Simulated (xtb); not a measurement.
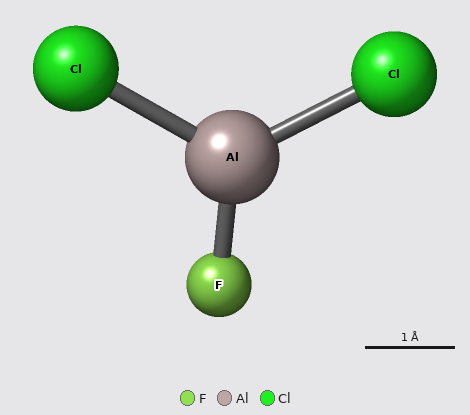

**Figure 1.** The starting structure (ball-and-stick view, seen at an oblique angle). Sticks mark near contacts.

**Run report: AlCl2F, geometry relaxation (part 1 of 3)**

System: AlCl2F, SMILES [F][Al]([Cl])[Cl].
Method: GFN2-xTB (xtb 6.7.1 later snapshot).

The program's output
```
* xtb version 6.7.1
   ID    Z sym.   atoms
    1    9 f      1
    2   13 al     2
    3   17 cl     3, 4

           -------------------------------------------------
          |                Calculation Setup                |
           -------------------------------------------------

          program call               : xtb coord --chrg 0 --ohess normal --parallel 1
          coordinate file            : coord
          omp threads                :                     1

           -------------------------------------------------
          |                 G F N 2 - x T B                 |
           -------------------------------------------------

      * Hamiltonian:
        H0-scaling (s, p, d)           1.850000    2.230000    2.230000
        zeta-weighting                 0.500000
      * Dispersion:
        s8                             2.700000
        a1                             0.520000
        a2                             5.000000
        s9                             5.000000
      * Repulsion:
        kExp                           1.500000    1.000000
        rExp                           1.000000
      * Coulomb:
        alpha                          2.000000
        third order                    shell-resolved
        anisotropic                    true
        a3                             3.000000
        a5                             4.000000
        cn-shift                       1.200000
        cn-exp                         4.000000
        max-rad                        5.000000

          ...................................................
          :                      SETUP                      :
          :.................................................:
          :  # basis functions                  34          :
          :  # atomic orbitals                  31          :
          :  # shells                           11          :
          :  # electrons                        24          :
          :  max. iterations                   250          :
          :  Hamiltonian                  GFN2-xTB          :
          :  restarted?                      false          :
          :  GBSA solvation                  false          :
          :  PC potential                    false          :
          :  electronic temp.          300.0000000     K    :
          :  accuracy                    1.0000000          :
          :  -> integral cutoff          0.2500000E+02      :
          :  -> integral neglect         0.1000000E-07      :
          :  -> SCF convergence          0.1000000E-05 Eh   :
          :  -> wf. convergence          0.1000000E-03 e    :
          :  Broyden damping             0.4000000          :
          :  net charge                          0          :
          :  unpaired electrons                  0          :
          ...................................................

 iter      E             dE          RMSdq      gap      omega  full diag
   1    -15.1068160 -0.151068E+02  0.194E+01    5.51       0.0  T
   2    -15.1511307 -0.443146E-01  0.103E+01    4.61       1.0  T
   3    -15.1595300 -0.839928E-02  0.183E+00    4.30       1.0  T
   4    -15.1612923 -0.176234E-02  0.861E-01    4.39       1.0  T
   5    -15.1614072 -0.114923E-03  0.463E-01    4.42       1.0  T
   6    -15.1614179 -0.106628E-04  0.116E-01    4.41       1.0  T
   7    -15.1614217 -0.379901E-05  0.892E-02    4.43       1.0  T
   8    -15.1614275 -0.577579E-05  0.900E-02    4.42       1.0  T
   9    -15.1614294 -0.196294E-05  0.408E-02    4.43       1.2  T
  10    -15.1614279  0.148123E-05  0.483E-02    4.42       1.0  T
  11    -15.1614311 -0.319132E-05  0.100E-02    4.43       5.0  T
  12    -15.1614312 -0.111938E-06  0.484E-03    4.43      10.3  T
  13    -15.1614313 -0.387872E-08  0.698E-04    4.43      71.6  T
  14    -15.1614313 -0.622807E-09  0.849E-04    4.43      58.9  T

   *** convergence criteria satisfied after 14 iterations ***

         #    Occupation            Energy/Eh            Energy/eV
      -------------------------------------------------------------
         1        2.0000           -1.0660340             -29.0083
       ...           ...                  ...                  ...
         6        2.0000           -0.5420416             -14.7497
         7        2.0000           -0.5023814             -13.6705
         8        2.0000           -0.4678363             -12.7305
         9        2.0000           -0.4676103             -12.7243
        10        2.0000           -0.4601705             -12.5219
        11        2.0000           -0.4590952             -12.4926
        12        2.0000           -0.4511524             -12.2765 (HOMO)
        13                         -0.2884006              -7.8478 (LUMO)
        14                         -0.1660441              -4.5183
        15                         -0.0746652              -2.0317
        16                         -0.0623782              -1.6974
        17                         -0.0539898              -1.4691
       ...                                ...                  ...
        31                          1.2190928              33.1732
      -------------------------------------------------------------
                  HL-Gap            0.1627518 Eh            4.4287 eV
             Fermi-level           -0.3697765 Eh          -10.0621 eV

 SCC (total)                   0 d,  0 h,  0 min,  0.005 sec
 SCC setup                      ...        0 min,  0.000 sec (  1.264%)
 Dispersion                     ...        0 min,  0.000 sec (  0.363%)
 classical contributions        ...        0 min,  0.000 sec (  0.103%)
 integral evaluation            ...        0 min,  0.001 sec ( 14.216%)
 iterations                     ...        0 min,  0.003 sec ( 62.579%)
 molecular gradient             ...        0 min,  0.001 sec ( 19.953%)
 printout                       ...        0 min,  0.000 sec (  1.227%)

         :::::::::::::::::::::::::::::::::::::::::::::::::::::
         ::                     SUMMARY                     ::
         :::::::::::::::::::::::::::::::::::::::::::::::::::::
         :: total energy             -15.111413846811 Eh    ::
         :: gradient norm              0.129236228158 Eh/a0 ::
         :: HOMO-LUMO gap              4.428702289760 eV    ::
         ::.................................................::
         :: SCC energy               -15.161430775487 Eh    ::
         :: -> isotropic ES            0.053649354410 Eh    ::
         :: -> anisotropic ES          0.001977143976 Eh    ::
         :: -> anisotropic XC         -0.004033467431 Eh    ::
         :: -> dispersion             -0.002597631488 Eh    ::
         :: repulsion energy           0.050016928676 Eh    ::
         :: add. restraining           0.000000000000 Eh    ::
         :: total charge              -0.000000000000 e     ::
         :::::::::::::::::::::::::::::::::::::::::::::::::::::

      -----------------------------------------------------------
     |                   =====================                   |
     |                        A N C O P T                        |
     |                   =====================                   |
     |               Approximate Normal Coordinate               |
     |                Rational Function Optimizer                |
      -----------------------------------------------------------

          ...................................................
          :                      SETUP                      :
          :.................................................:
          :   optimization level            normal          :
          :   max. optcycles                   200          :
          :   ANC micro-cycles                  20          :
          :   degrees of freedom                 6          :
          :.................................................:
          :   RF solver                   davidson          :
          :   write xtbopt.log                true          :
          :   linear?                        false          :
          :   energy convergence         0.5000000E-05 Eh   :
          :   grad. convergence          0.1000000E-02 Eh/α :
          :   maximum RF displ.          1.0000000          :
          :   Hlow (freq-cutoff)         0.1000000E-01      :
          :   Hmax (freq-cutoff)         5.0000000          :
          :   S6 in model hess.         20.0000000          :
          ...................................................

generating ANC from exact Hessian ...
Using Lindh-Hessian (1995)
 Shifting diagonal of input Hessian by    9.8045101449326533E-003
 Lowest  eigenvalues of input Hessian
    0.000000    0.000000    0.000000    0.000000    0.000000    0.000000
    0.010000    0.025326    0.059284    0.184474    0.398481    1.982363
 Highest eigenvalues
    0.010000    0.025326    0.059284    0.184474    0.398481    1.982363

........................................................................
.............................. CYCLE    1 ..............................
........................................................................

 iter      E             dE          RMSdq      gap      omega  full diag
   1    -15.1614313 -0.151614E+02  0.421E-04    4.43       0.0  T
   2    -15.1614313 -0.235760E-09  0.222E-04    4.43     225.6  T
   3    -15.1614313 -0.453024E-10  0.111E-04    4.43     449.6  T
     SCC iter.                  ...        0 min,  0.001 sec
     gradient                   ...        0 min,  0.001 sec
 * total energy  :   -15.1114138 Eh     change       -0.1076064E-09 Eh
   gradient norm :     0.1292358 Eh/α   predicted     0.0000000E+00 (-100.00%)
   displ. norm   :     0.1859129 α      lambda       -0.1039898E-01
   maximum displ.:     0.1460463 α      in ANC's #1, #4, #6, ...

........................................................................
.............................. CYCLE    2 ..............................
........................................................................

 iter      E             dE          RMSdq      gap      omega  full diag
   1    -15.1647664 -0.151648E+02  0.104E+00    4.59       0.0  T
   2    -15.1652390 -0.472588E-03  0.511E-01    4.64       1.0  T
   3    -15.1652806 -0.416554E-04  0.295E-01    4.63       1.0  T
   4    -15.1652880 -0.738601E-05  0.194E-01    4.65       1.0  T
   5    -15.1652942 -0.622135E-05  0.724E-02    4.64       1.0  T
   6    -15.1652956 -0.132609E-05  0.274E-02    4.64       1.8  T
   7    -15.1652960 -0.438435E-06  0.228E-02    4.64       2.2  T
   8    -15.1652965 -0.494599E-06  0.267E-03    4.64      18.7  T
   9    -15.1652965 -0.454311E-08  0.132E-03    4.64      37.9  T
  10    -15.1652965 -0.142579E-08  0.946E-04    4.64      52.8  T
  11    -15.1652965 -0.113174E-08  0.638E-04    4.64      78.4  T
     SCC iter.                  ...        0 min,  0.002 sec
     gradient                   ...        0 min,  0.001 sec
 * total energy  :   -15.1182713 Eh     change       -0.6857446E-02 Eh
   gradient norm :     0.0595287 Eh/α   predicted    -0.5379202E-02 ( -21.56%)
   displ. norm   :     0.3017322 α      lambda       -0.5156544E-02
   maximum displ.:     0.2823402 α      in ANC's #1, #6, #3, ...

........................................................................
.............................. CYCLE    3 ..............................
........................................................................

 iter      E             dE          RMSdq      gap      omega  full diag
   1    -15.1615041 -0.151615E+02  0.174E+00    4.67       0.0  T
   2    -15.1626612 -0.115706E-02  0.881E-01    4.64       1.0  T
   3    -15.1627186 -0.573663E-04  0.523E-01    4.62       1.0  T
   4    -15.1627257 -0.712496E-05  0.254E-01    4.65       1.0  T
   5    -15.1627386 -0.129327E-04  0.769E-02    4.64       1.0  T
   6    -15.1627408 -0.215709E-05  0.369E-02    4.64       1.4  T
   7    -15.1627415 -0.689207E-06  0.277E-02    4.64       1.8  T
   8    -15.1627423 -0.844954E-06  0.456E-03    4.64      11.0  T
   9    -15.1627423 -0.477977E-08  0.193E-03    4.64      25.9  T
  10    -15.1627423 -0.128172E-08  0.656E-04    4.64      76.3  T
  11    -15.1627423 -0.232605E-09  0.481E-04    4.64     104.0  T
     SCC iter.                  ...        0 min,  0.002 sec
     gradient                   ...        0 min,  0.001 sec
 * total energy  :   -15.1198660 Eh     change       -0.1594689E-02 Eh
   gradient norm :     0.0172832 Eh/α   predicted    -0.2813003E-02 (  76.40%)
   displ. norm   :     0.3079340 α      lambda       -0.3951918E-02
   maximum displ.:     0.2881954 α      in ANC's #1, #2, #3, ...

........................................................................
.............................. CYCLE    4 ..............................
........................................................................

 iter      E             dE          RMSdq      gap      omega  full diag
   1    -15.1558401 -0.151558E+02  0.178E+00    4.62       0.0  T
   2    -15.1569129 -0.107279E-02  0.866E-01    4.63       1.0  T
   3    -15.1569599 -0.470060E-04  0.490E-01    4.62       1.0  T
   4    -15.1569654 -0.546085E-05  0.137E-01    4.65       1.0  T
   5    -15.1569759 -0.105541E-04  0.609E-02    4.64       1.0  T
   6    -15.1569780 -0.208141E-05  0.371E-02    4.64       1.3  T
   7    -15.1569790 -0.957778E-06  0.229E-02    4.64       2.2  T
   8    -15.1569795 -0.562223E-06  0.337E-03    4.64      14.8  T
   9    -15.1569795 -0.207064E-08  0.185E-03    4.64      27.0  T
  10    -15.1569795 -0.116869E-08  0.852E-04    4.64      58.7  T
  11    -15.1569795 -0.591552E-09  0.394E-04    4.64     127.1  T
     SCC iter.                  ...        0 min,  0.002 sec
     gradient                   ...        0 min,  0.001 sec
 * total energy  :   -15.1208861 Eh     change       -0.1020153E-02 Eh
   gradient norm :     0.0106033 Eh/α   predicted    -0.2163328E-02 ( 112.06%)
   displ. norm   :     0.1144894 α      lambda       -0.8594648E-03
   maximum displ.:     0.1072795 α      in ANC's #1, #3, #6, ...

........................................................................
.............................. CYCLE    5 ..............................
........................................................................

 iter      E             dE          RMSdq      gap      omega  full diag
   1    -15.1594800 -0.151595E+02  0.687E-01    4.72       0.0  T
   2    -15.1596350 -0.155055E-03  0.325E-01    4.70       1.0  T
   3    -15.1596420 -0.697380E-05  0.181E-01    4.70       1.0  T
   4    -15.1596431 -0.110240E-05  0.626E-02    4.69       1.0  T
   5    -15.1596442 -0.115763E-05  0.239E-02    4.69       2.1  T
   6    -15.1596445 -0.283925E-06  0.135E-02    4.69       3.7  T
   7    -15.1596447 -0.127550E-06  0.862E-03    4.69       5.8  T
   8    -15.1596447 -0.882763E-07  0.215E-03    4.69      23.2  T
   9    -15.1596447 -0.970816E-09  0.748E-04    4.69      66.8  T
  10    -15.1596447 -0.198924E-09  0.305E-04    4.69     164.1  T
     SCC iter.                  ...        0 min,  0.002 sec
     gradient                   ...        0 min,  0.001 sec
 * total energy  :   -15.1212671 Eh     change       -0.3809206E-03 Eh
   gradient norm :     0.0011544 Eh/α   predicted    -0.4353662E-03 (  14.29%)
   displ. norm   :     0.0177457 α      lambda       -0.1002668E-04
   maximum displ.:     0.0163280 α      in ANC's #1, #3, #6, ...

........................................................................
.............................. CYCLE    6 ..............................
........................................................................

 iter      E             dE          RMSdq      gap      omega  full diag
   1    -15.1594317 -0.151594E+02  0.104E-01    4.69       0.0  T
   2    -15.1594353 -0.368064E-05  0.588E-02    4.69       1.0  T
   3    -15.1594355 -0.154458E-06  0.308E-02    4.69       1.6  T
   4    -15.1594355 -0.286994E-07  0.125E-02    4.69       4.0  T
   5    -15.1594355 -0.303439E-07  0.329E-03    4.69      15.2  T
   6    -15.1594356 -0.807981E-08  0.198E-03    4.69      25.2  T
   7    -15.1594356 -0.365826E-08  0.108E-03    4.69      46.3  T
   8    -15.1594356 -0.124781E-08  0.356E-04    4.69     140.5  T
   9    -15.1594356 -0.502922E-10  0.232E-04    4.69     215.7  T
     SCC iter.                  ...        0 min,  0.002 sec
     gradient                   ...        0 min,  0.001 sec
 * total energy  :   -15.1212723 Eh     change       -0.5286089E-05 Eh
   gradient norm :     0.0006106 Eh/α   predicted    -0.5015068E-05 (  -5.13%)
   displ. norm   :     0.0050694 α      lambda       -0.1453771E-05
   maximum displ.:     0.0040556 α      in ANC's #1, #3, #5, ...

........................................................................
.............................. CYCLE    7 ..............................
........................................................................

 iter      E             dE          RMSdq      gap      omega  full diag
   1    -15.1594516 -0.151595E+02  0.357E-02    4.69       0.0  T
   2    -15.1594518 -0.236645E-06  0.183E-02    4.69       2.7  T
   3    -15.1594519 -0.150233E-07  0.857E-03    4.69       5.8  T
   4    -15.1594519 -0.307486E-08  0.156E-03    4.69      32.1  T
   5    -15.1594519 -0.144916E-08  0.115E-03    4.69      43.3  T
   6    -15.1594519 -0.859334E-09  0.583E-04    4.69      85.7  T
   7    -15.1594519 -0.396886E-09  0.293E-04    4.69     170.7  T
     SCC iter.                  ...        0 min,  0.001 sec
     gradient                   ...        0 min,  0.001 sec
 * total energy  :   -15.1212736 Eh     change       -0.1215532E-05 Eh
   gradient norm :     0.0001794 Eh/α   predicted    -0.7254473E-06 ( -40.32%)
   displ. norm   :     0.0031255 α      lambda       -0.2226423E-06
   maximum displ.:     0.0027247 α      in ANC's #3, #1, #2, ...

   *** GEOMETRY OPTIMIZATION CONVERGED AFTER 7 ITERATIONS ***
```

A run of the xtb calculation behind this (4 atoms in its input) took 0.19 s (wall time) on one thread of Arm Neoverse N1. Command: `xtb coord --chrg 0 --ohess normal --parallel 1 > run.log 2> xtb.err`. The host was shared, so the time is rough.
